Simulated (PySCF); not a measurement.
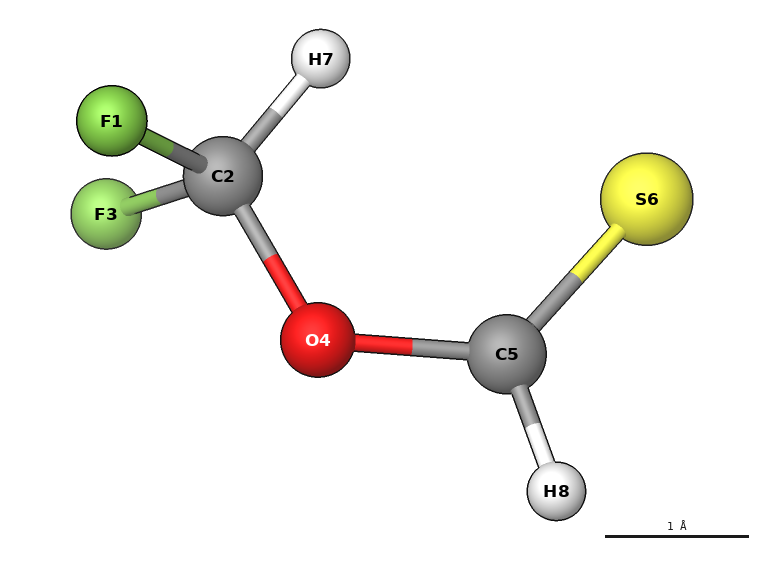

The view is orthographic, and the bar gives the scale. Geometry: an image of a reaction path computed with GFN2-xTB, not a minimum.

Reconstruct the coordinates (Å) as seen: x to the right, y up, z towards the viewer, origin at the mean of the atomic positions.

```xyz
8
C2H2F2OS
F   -1.66   0.86   0.98
C   -0.88   0.48  -0.04
F   -1.70   0.21  -1.07
O   -0.22  -0.67   0.33
C    1.11  -0.77   0.13
S    2.09   0.32  -0.54
H   -0.20   1.30  -0.31
H    1.45  -1.73   0.50
```

Run time: the PBE0/pcSseg-1 NMR shielding run behind this (8 atoms in its input) took 5 s (wall time) on one thread of Intel Xeon 6975P-C, with a peak memory of 0.57 GiB. The host was shared with other jobs, which can slow a run.
